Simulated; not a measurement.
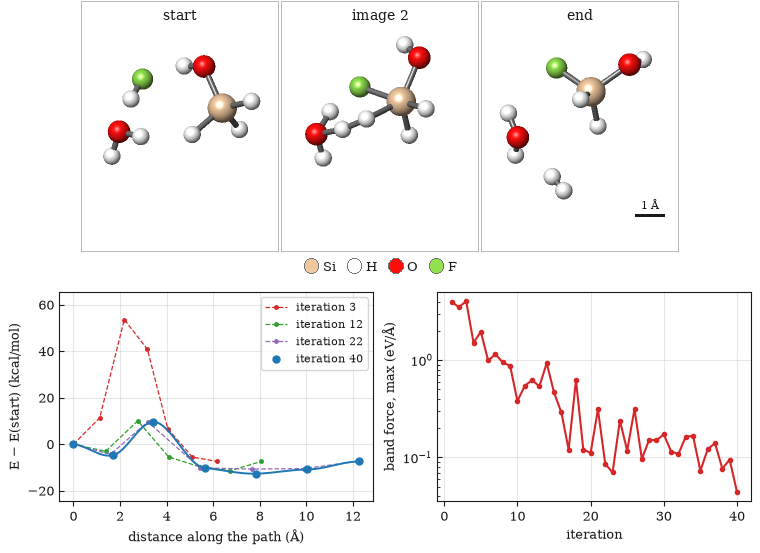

A search for the minimum-energy path of SiH₇O₂F by the nudged elastic band. Images are numbered from 0 (start) to 6 (end). The plot follows the band through its iterations. A ball-and-stick model, seen at a tilt.

Theory: RKS SPW92 (LDA)/def2-SVP.

The input:
```yaml
crystal:
  periodic: [false, false, false]
  atoms:
    - {symbol: Si, position_ang: [-0.714117, 0.486284, -1.455559]}
    - {symbol: H, position_ang: [0.042820, -0.807092, -1.303744]}
    - {symbol: H, position_ang: [-0.660954, 0.859707, -2.886509]}
    - {symbol: H, position_ang: [-2.113416, 0.188632, -1.047323]}
    - {symbol: O, position_ang: [-0.025776, 1.687440, -0.598180]}
    - {symbol: H, position_ang: [0.571934, 0.005069, 1.815271]}
    - {symbol: F, position_ang: [0.205346, 0.866366, 2.023510]}
    - {symbol: H, position_ang: [0.879013, -1.363882, 0.276446]}
    - {symbol: O, position_ang: [1.085349, -1.355670, 1.221308]}
    - {symbol: H, position_ang: [0.016281, 1.594853, 0.366082]}
    - {symbol: H, position_ang: [0.713420, -2.161609, 1.588897]}
basis:
  gaussian: {orbitals: def2-SVP}
hamiltonian: {xc: lda}
neb:
  images: 5
  climbing: true
  max_iterations: 60
  initial_path: idpp
  final_atoms:
    - {symbol: Si, position_ang: [-0.297006, 1.121515, -0.170541]}
    - {symbol: H, position_ang: [0.640867, -2.602223, -1.925900]}
    - {symbol: H, position_ang: [0.820143, 0.585231, -0.959780]}
    - {symbol: H, position_ang: [-1.478825, 0.241540, -0.036503]}
    - {symbol: O, position_ang: [-0.712475, 2.527266, -0.894266]}
    - {symbol: H, position_ang: [0.923854, -0.725792, 1.813293]}
    - {symbol: F, position_ang: [0.213622, 1.435614, 1.321622]}
    - {symbol: H, position_ang: [0.777220, -2.290914, -1.259920]}
    - {symbol: O, position_ang: [0.660903, -1.376074, 1.155603]}
    - {symbol: H, position_ang: [-1.512626, 2.973192, -0.614838]}
    - {symbol: H, position_ang: [-0.035778, -1.889253, 1.571430]}
```

Command:
```bash
dft run in.yaml --threads 4 --pin off --events-out ev --progress --plain --max-ram 9574MiB
```

Q: How did the profile develop, and is the result final?

A: The run is converged, with reservations. The band converged in 40 iterations. The largest component of the band force went from 4 to 0.044 eV/Å. The climbing image converged on the top of the path. The largest force component is 1.20 eV/Å at the start and 1.21 eV/Å at the end; unless such forces sit on atoms held in place, that end is no minimum, and the barrier measured from it can be far off. The first iteration put the highest image at 130.4 kcal/mol. Relative to the start the highest point is image 2 at +9.7 kcal/mol and the end lies at −7.4 kcal/mol, but the profile dips to −12.6 kcal/mol at image 4 on the way, so an end point isn't at the bottom of its valley along this path.

The run took 65 s on 4 threads of Intel Xeon 6975P-C (shared host).
